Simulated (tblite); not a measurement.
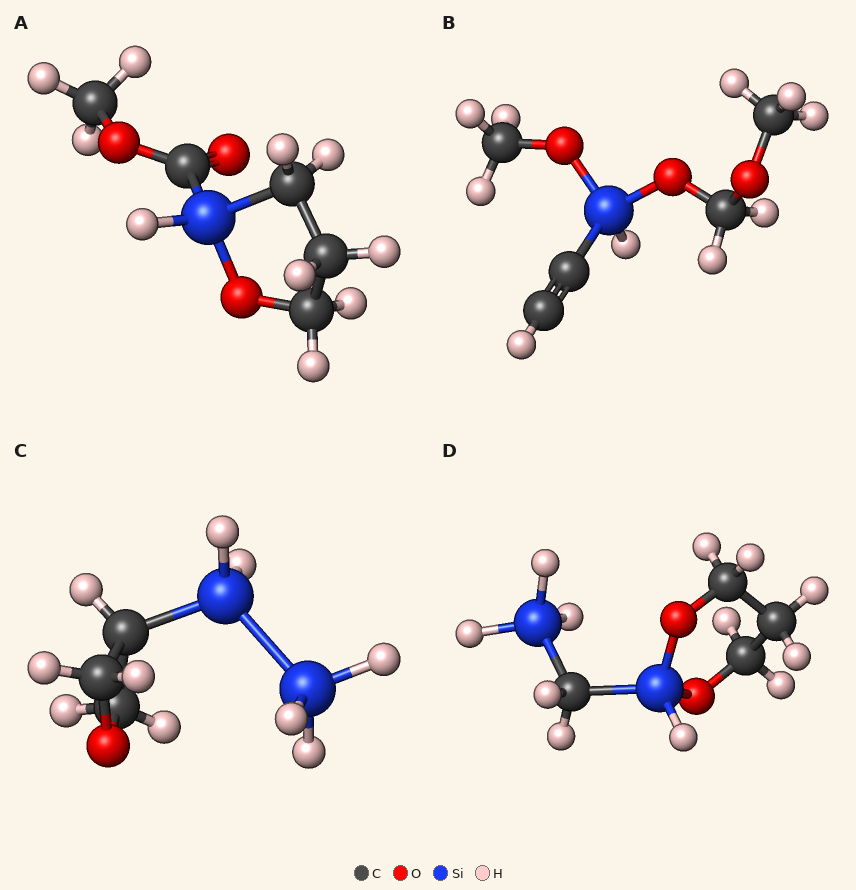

Figure made from data computed with tblite.

```xyz
19
charge 0, multiplicity 1
C     3.8180    0.0185   -0.5304
O     2.4566    0.2304   -0.8986
C     1.5253   -0.2247   -0.0549
O     1.7892   -0.7802    0.9819
Si   -0.2205    0.1592   -0.7364
C    -1.3544    1.0691    0.4949
C    -2.6711    0.3275    0.2632
C    -2.3195   -1.1337   -0.0187
O    -1.1316   -1.1936   -0.7830
H     4.4172    0.6352   -1.1948
H     3.9719    0.3045    0.5118
H     4.0764   -1.0356   -0.6485
H    -0.1128    0.7470   -2.0680
H    -1.4722    2.1375    0.3374
H    -1.0124    0.9208    1.5200
H    -3.3503    0.4002    1.1124
H    -3.1665    0.7451   -0.6145
H    -2.1472   -1.6759    0.9162
H    -3.1059   -1.6420   -0.5821
```

### Which picture belongs to the input above?

A. The file holds C5H10O3Si, `COC(=O)[Si@@H]1CCCO1`.

Cost: 4 timed runs behind this (inputs of 16 to 20 atoms) needed 0.54 to 0.94 s of wall time each, on one thread of Arm Neoverse V1. The hosts were shared with other jobs.
